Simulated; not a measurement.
## Electronic structure of BH₂O₂ (charge +1) in real space

```xyz
5

O    -1.1551   -0.0960   -1.0478
B    -0.1346    0.0363   -0.3039
O     0.7670    0.2535    0.5634
H    -1.4719   -0.8641   -1.5699
H     1.6800    0.5997    0.4650
```

Theory: RKS PBE-D4/def2-mTZVP.

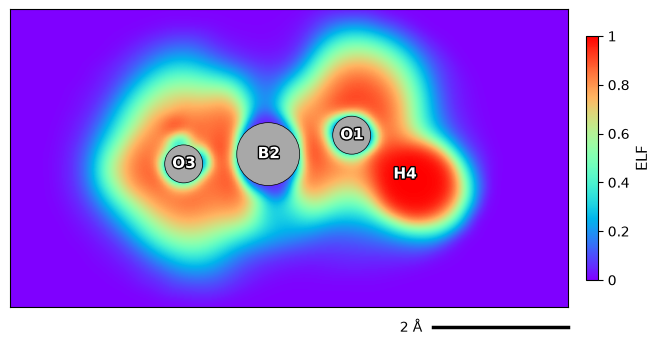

Figure 1. Electron localisation function on the plane of atoms B2, O1 and H4. Grey discs cover the atomic cores.

What do the fields say about this system?

- The plane passes through O, B and H nuclei.
- B–O (1.27 Å): the ELF peaks at about 0.85 between the atoms, as expected for a shared but strongly polarised pair.
- O–H (0.98 Å): the ELF climbs to about 1 towards the hydrogen, as it does in any bond to H; an ordinary covalent bond to hydrogen.
- The ELF also peaks beside O3 and O1, away from the bonds: lone-pair regions.

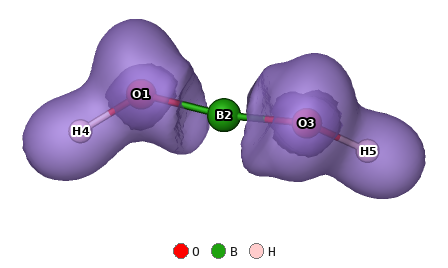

Figure 2. Isosurface of the ELF at 0.75 (purple), seen at an oblique angle. Core shells and regions of very low density are left out.

Describe the localisation domains.

The surface consists of two joined regions spread over several atoms (B, H, O), in which their bonds and any lone pairs are merged.

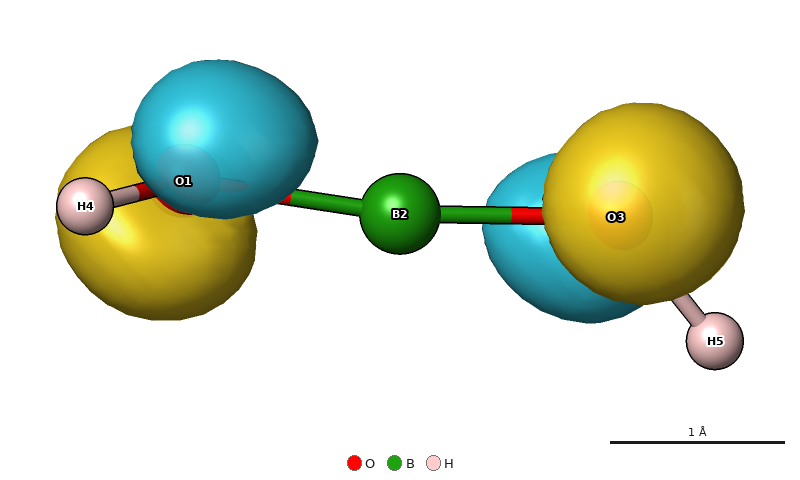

Figure 3. One frontier orbital at ±0.3 Å⁻³ᐟ² (yellow and cyan are the two phases), seen at a tilt.

Which orbital is it: HOMO or LUMO?

The HOMO, at −16.43 eV. It lies mainly on O1 (about 40 %), O3 (about 40 %) and B2 (about 10 %); largely a combination of lone pairs on O1 and O3.

Timing: the PBE-D4/def2-mTZVP relaxation behind this (5 atoms in its input) took 19 s of wall time on one thread of Arm Neoverse V1, with a peak memory of 0.12 GiB. The command was `dft run input.yaml --threads 1 --pin off --max-ram 2048MiB --backend cpu --events-out ev --progress --plain --runs-dir out`. The host was shared, and the program was a development build.
